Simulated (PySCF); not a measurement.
# S2F2 (Difluorodisulfane) at 6 levels

Wanted: a comparison of 6 runs (HF/3-21G, B3LYP/6-31G*, CAM-B3LYP/6-311+G**, r2SCAN/6-311+G**, revPBE/6-311+G**, SCS-MP2/6-311+G**) of S2F2 (Difluorodisulfane). 

The calculation is run with PySCF 2.14.0.

4 further runs of the same task are left out: 4 set aside as unsound or not needed.

## 1. The system as given

The species is S2F2 (4 atoms), meant as a singlet with charge 0. As SMILES, `FSSF`. The coordinates come from a GFN2-xTB relaxation.

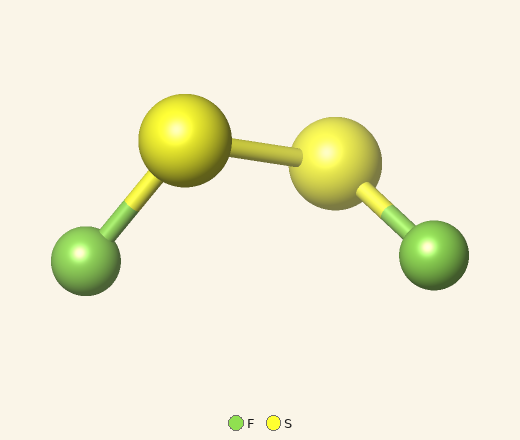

Viewed from a chosen angle; fluorine green, sulfur yellow.

## 2. A single-point energy at HF/3-21G (run 1)

Contents of start.xyz:

```xyz
4
F2S2
F     -1.807340    -0.221690    -0.627860
S     -0.459150     0.805490    -0.623660
S      1.055580    -0.303530    -0.217800
F      1.210900    -0.280260     1.469320
```

Contents of run.py:

```python
# Difluorodisulfane
from pyscf import gto, scf

mol = gto.Mole()
mol.atom = 'start.xyz'
mol.basis = '3-21g'
mol.verbose = 3
mol.spin = 0
mol.max_memory = 1860
mol.build()

mf = scf.RHF(mol)
mf.conv_tol = 1e-10
mf.kernel()
if not mf.converged:
    mf = mf.newton().run(mf.mo_coeff, mf.mo_occ)

e_final = mf.e_tot
print('Final energy', e_final)
```

Started as:

```bash
$ OMP_NUM_THREADS=1 python run.py
```

Standard output:

```text
converged SCF energy = -988.796711414761
Final energy -988.7967114147609
```

It took 0.56 s on 1 thread of Arm Neoverse V2, shared host; peak memory 0.1 GiB.

## 3. The energy at B3LYP/6-31G(d) (spherical functions) (run 2)

Contents of input.py:

```python
from pyscf import gto, dft

molecule = gto.M(
    atom='''
F     -3.415378    -0.418933    -1.186483
S     -0.867668     1.522155    -1.178547
S      1.994757    -0.573589    -0.411582
F      2.288269    -0.529615     2.776612
''',
    max_memory=1860,
    unit='bohr',
    basis='6-31g*',
    verbose=4,
)

mf = dft.RKS(molecule)
mf.xc = 'b3lyp'
mf.grids.level = 5
mf.conv_tol = 1e-10
mf.kernel()
if not mf.converged:
    mf = mf.newton().run(mf.mo_coeff, mf.mo_occ)

etot = mf.e_tot
print('E = %.10f Eh' % etot)
```

Started as:

```bash
$ OMP_NUM_THREADS=1 python input.py
```

Standard output:

```text
PySCF version 2.14.0

[... 74 lines left out ...]
converged SCF energy = -995.992477162252
E = -995.9924771623 Eh
```

Wall time 9 s (1 thread of Arm Neoverse V2, shared host); peak memory 0.34 GiB.

Runs 3 to 5 aren't shown in full; the table further down has their settings and results.

## 4. The energy at SCS-MP2/6-311+G(d,p) (run 6)

Contents of calc.py:

```python
from pyscf import gto, mp

mol = gto.M(
    atom='''
F       -1.807340      -0.221690      -0.627860
S       -0.459150       0.805490      -0.623660
S        1.055580      -0.303530      -0.217800
F        1.210900      -0.280260       1.469320
''',
    verbose=3,
    basis='6-311+g**',
    max_memory=1860,
)

myscf = mol.RHF()
myscf.conv_tol = 1e-10
myscf.kernel()
if not myscf.converged:
    myscf = myscf.newton().run(myscf.mo_coeff, myscf.mo_occ)

pt = mp.MP2(myscf, frozen=12).run()
e_tot = myscf.e_tot + 1.2 * pt.e_corr_os + pt.e_corr_ss / 3
print('E(%s) = %.9f' % ('SCS-MP2', e_tot))
```

Started as:

```bash
$ OMP_NUM_THREADS=1 python calc.py
```

Standard output:

```text
converged SCF energy = -993.922196629703
E(RMP2) = -994.608514392006  E_corr = -0.686317762302356
E(SCS-RMP2) = -994.586826593916  E_corr = -0.664629964212788
E(SCS-MP2) = -994.586826594
```

Wall time 2.4 s (1 thread of Arm Neoverse V2, shared host); peak memory 0.28 GiB.

## 5. All runs side by side

| run | level | integration grid | frozen core orbitals | energy (Eh) | dipole moment (D) of the reference | HOMO energy (eV) | LUMO energy (eV) | wall time |
| --- | --- | --- | --- | --- | --- | --- | --- | --- |
| 1 | HF/3-21G | – | – | -988.796711 | 2.03 | -11.94 | 2.44 | 0.56 s |
| 2 | B3LYP/6-31G* (spherical functions) | 5 | – | -995.992477 | 1.75 | -8.13 | -2.00 | 9 s |
| 3 | CAM-B3LYP/6-311+G** | 5 | – | -996.074043 | 2.29 | -10.32 | -1.40 | 23 s |
| 4 | r2SCAN/6-311+G** | 5 | – | -995.968415 | 2.05 | -7.89 | -3.33 | 29 s |
| 5 | revPBE/6-311+G** | 5 | – | -995.903111 | 1.99 | -7.53 | -3.39 | 15 s |
| 6 | SCS-MP2/6-311+G** | – | 12 | -994.586827 | 2.51 | -12.15 | 1.22 | 2.4 s |

## 6. What came out

| quantity | value |
| --- | --- |
| run 6: total energy | -994.58683 Eh |
| run 6: dipole moment (Hartree–Fock density) | 2.51 D |
| run 6: HOMO energy (Hartree–Fock orbitals) | -12.15 eV |
| run 6: LUMO energy (Hartree–Fock orbitals) | 1.22 eV |
| run 6: HOMO–LUMO gap (Hartree–Fock orbitals) | 13.36 eV |
| run 6: correlation energy (12 core orbitals frozen) | -664.6 mEh |

Over runs 1, 2, 3, 4, 5 the dipole moment (its size) runs from 1.75 D (B3LYP/6-31G*) to 2.29 D (CAM-B3LYP/6-311+G**). The two ends differ in method and basis. Over runs 1, 2, 3, 4, 5 the HOMO–LUMO gap runs from 4.14 eV (revPBE/6-311+G**) to 14.38 eV (HF/3-21G). Totals of different functionals can't be ranked against each other. All runs together took 79 s, the longest 29 s.
